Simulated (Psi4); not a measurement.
# AsH2 (SMILES [AsH2]) at UHF/3-21G

What is the vertical ionisation energy of AsH2 at UHF/3-21G? 

The results are computed with Psi4 1.11.

4 further runs of the same task are left out: 3 that didn't finish, 1 set aside as unsound or not needed.

## Step 1: The system as given

AsH2: 3 atoms, total charge 0, spin state doublet. SMILES: `[AsH2]`. The coordinates come from a PBE0-D4/def2-TZVP relaxation.

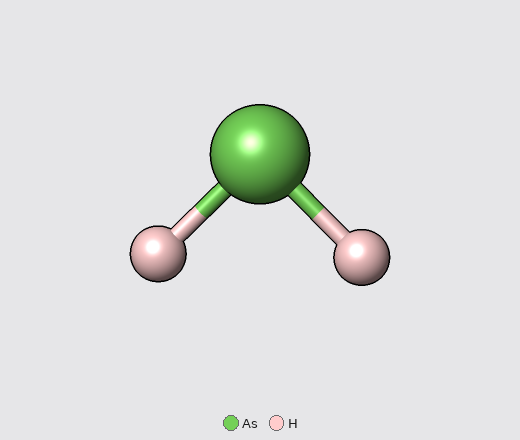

Viewed from a chosen angle; arsenic green, hydrogen pink.

## Step 2: Energy and forces at UHF/3-21G

The input, ash2.xyz:

```xyz
3
AsH2
As    -0.573310     0.327430    -0.274790
H      0.680410     0.795730     0.459110
H     -0.107090    -1.123160    -0.184320
```

The input, calc.py:

```python
import psi4

psi4.set_memory('2200 MB')
psi4.set_num_threads(1)
psi4.set_output_file('output.dat', False)

with open('ash2.xyz') as f:
    atoms = ''.join(f.readlines()[2:])
mol = psi4.geometry('0 2\n' + atoms + 'symmetry c1')

psi4.set_options({
    'basis': '3-21G',
    'reference': 'uhf',
    'puream': True,
    'e_convergence': 1e-09,
    'd_convergence': 1e-08,
    'scf_type': 'pk',
    'maxiter': 100,
})

E, wfn = psi4.gradient("hf", return_wfn=True)
psi4.oeprop(wfn, "LOWDIN_CHARGES", "DIPOLE", "MAYER_INDICES")
print('gradient / Eh bohr^-1')
print(E.np.round(6))
print(f'energy = {wfn.energy():.10f} Eh')
```

Command:

```bash
$ python calc.py
```

output.dat:

```text
[...]
  Running in c1 symmetry.
[...]
  Nuclear repulsion =   23.125517239658073
[...]
  Multiplicity = 2
[...]
  Nalpha       = 18
  Nbeta        = 17
[...]
    Number of basis functions: 26
[...]
   @UHF iter   1: -2224.24143353557929   -3.60506e+00   2.68228e-02 DIIS/ADIIS
[...]
   @UHF iter  11: -2224.55077777341603    0.00000e+00   2.20450e-09 DIIS
[...]
   @S^2 Observed:                7.581514281E-01
[...]
    Orbital Energies [Eh]
    ---------------------
    Alpha Occupied:
       1A   -429.467986     2A    -55.963956     3A    -49.710830
       4A    -49.707544     5A    -49.706996     6A     -7.971185
       7A     -5.800273     8A     -5.794495     9A     -5.790899
      10A     -2.021547    11A     -2.021180    12A     -2.017823
      13A     -2.017511    14A     -2.015530    15A     -0.832340
      16A     -0.491741    17A     -0.410480    18A     -0.351469
    Alpha Virtual:
      19A      0.154912    20A      0.216071    21A      0.544632
      22A      0.559698    23A      0.561939    24A      0.581186
      25A      1.233430    26A      1.273860
[...]
  @UHF Final Energy: -2224.55077777341603
   => Energetics <=
    Nuclear Repulsion Energy =             23.1255172396580733
    One-Electron Energy =               -3151.6797511768290860
    Two-Electron Energy =                 904.0034561637548904
    Total Energy =                      -2224.5507777734160300
  UHF NO Occupations:
  HONO-2 :   16  A 1.9980960
  HONO-1 :   17  A 1.9979816
[...]
  -Total Gradient:
     Atom            X                  Y                   Z
    ------   -----------------  -----------------  -----------------
       1       -0.001857553948     0.000965062437    -0.000000000000
       2       -0.000118400217    -0.002501025097    -0.000000000000
       3        0.001975954159     0.001535962662     0.000000000000
[...]
 Multipole Moments:
 ------------------------------------------------------------------------------------
     Multipole            Electronic (a.u.)      Nuclear  (a.u.)        Total (a.u.)
 ------------------------------------------------------------------------------------
 L = 1.  Multiply by 2.5417464519 to convert [e a0] to [Debye]
 Dipole X            :         -1.7592163            1.9492763            0.1900600
 Dipole Y            :          0.9116109           -1.0100898           -0.0984789
 Dipole Z            :         -0.0000000           -0.0000000           -0.0000000
 Magnitude           :                                                    0.2140582
[...]
```

Standard output:

```text
gradient / Eh bohr^-1
[[-0.001858  0.000965 -0.      ]
 [-0.000118 -0.002501 -0.      ]
 [ 0.001976  0.001536  0.      ]]
energy = -2224.5507777734 Eh
```

Wall time 5.1 s (1 thread of Intel Xeon at 2.50GHz (Skylake/Cascade Lake), shared host); peak memory 0.19 GiB.

## Step 3: The singlet cation: the energy at HF/3-21G

The input, ash2.json:

```json
{
  "schema_name": "qcschema_input",
  "schema_version": 1,
  "molecule": {
    "schema_name": "qcschema_molecule",
    "schema_version": 2,
    "symbols": ["As", "H", "H"],
    "geometry": [-1.08339888, 0.61875302, -0.51927784, 1.28578855, 1.50371177, 0.86759216, -0.20237077, -2.12246479, -0.34831432],
    "molecular_charge": 1,
    "molecular_multiplicity": 1,
    "fix_symmetry": "c1"
  },
  "driver": "energy",
  "model": {
    "method": "scf",
    "basis": "3-21G"
  },
  "keywords": {
    "puream": true,
    "e_convergence": 1e-09,
    "d_convergence": 1e-08,
    "scf_type": "pk",
    "scf_properties": ["DIPOLE", "WIBERG_LOWDIN_INDICES", "MAYER_INDICES"]
  }
}
```

Command:

```bash
$ psi4 --qcschema ash2.json -n 1 --memory 2200MB
```

stdout:

```text
[...]
  Running in c1 symmetry.
[...]
  Nuclear repulsion =   23.125517310737862
[...]
  Multiplicity = 1
[...]
  Nalpha       = 17
  Nbeta        = 17
[...]
    Number of basis functions: 26
[...]
   @RHF iter   1: -2224.06256376744568   -3.42619e+00   2.23206e-02 DIIS/ADIIS
[...]
   @RHF iter   8: -2224.22152930422317    9.09495e-13   5.81315e-09 DIIS
[...]
    Orbital Energies [Eh]
    ---------------------
    Doubly Occupied:
       1A   -429.827138     2A    -56.320990     3A    -50.065574
       4A    -50.064160     5A    -50.063717     6A     -8.322584
       7A     -6.151193     8A     -6.142513     9A     -6.139032
      10A     -2.379349    11A     -2.376084    12A     -2.372324
      13A     -2.362029    14A     -2.360304    15A     -1.102416
      16A     -0.778172    17A     -0.690037
[...]
  @RHF Final Energy: -2224.22152930422317
   => Energetics <=
    Nuclear Repulsion Energy =             23.1255173107378624
    One-Electron Energy =               -3139.6588624314695153
    Two-Electron Energy =                 892.3118158165084424
    Total Energy =                      -2224.2215293042231679
[...]
 Multipole Moments:
 ------------------------------------------------------------------------------------
     Multipole            Electronic (a.u.)      Nuclear  (a.u.)        Total (a.u.)
 ------------------------------------------------------------------------------------
 L = 1.  Multiply by 2.5417464519 to convert [e a0] to [Debye]
 Dipole X            :         -1.4964507            1.9492763            0.4528255
 Dipole Y            :          0.7754454           -1.0100898           -0.2346444
 Dipole Z            :         -0.0000000            0.0000000           -0.0000000
 Magnitude           :                                                    0.5100088
[...]
```

The result, in JSON:

```text
{
 "driver": "energy",
 "model": {
  "method": "scf",
  "basis": "3-21G"
 },
 "success": true,
 "return_result": -2224.221529304223,
 "properties": {
  "calcinfo_nbasis": 26,
  "calcinfo_nmo": 26,
  "calcinfo_nalpha": 17,
  "calcinfo_nbeta": 17,
  "calcinfo_natom": 3,
  "nuclear_repulsion_energy": 23.125517310737862,
  "return_energy": -2224.221529304223,
  "scf_one_electron_energy": -3139.6588624314695,
  "scf_two_electron_energy": 892.3118158165084,
  "scf_dipole_moment": [0.4528255180117069, -0.23464436844849357, -2.0940292210032784e-15],
  "scf_total_energy": -2224.221529304223,
  "scf_iterations": 8
 }
}
```

Wall time 4.8 s (1 thread of Intel Xeon at 2.50GHz (Skylake/Cascade Lake), shared host); peak memory 0.19 GiB.

## Step 4: Summary of results

At UHF/3-21G:

| quantity | value |
| --- | --- |
| doublet AsH2: total energy | -2224.55078 Eh |
| doublet AsH2: dipole moment | 0.54 D |
| doublet AsH2: HOMO energy (highest over α and β) | -9.56 eV |
| doublet AsH2: LUMO energy (lowest over α and β) | 0.89 eV |
| doublet AsH2: ⟨S²⟩ | 0.758 |
| doublet AsH2: largest force on an atom | 0.129 eV/Å |
| singlet cation: total energy | -2224.22153 Eh |
| singlet cation: HOMO energy | -18.78 eV |
| singlet cation: LUMO energy | -8.38 eV |
| singlet cation: HOMO–LUMO gap | 10.40 eV |
| vertical ionisation energy (to the singlet cation) | 8.959 eV |

**Reading.** The vertical ionisation energy comes to 8.96 eV (207 kcal/mol). Only the singlet of the ionised species was computed; a triplet could lie lower.
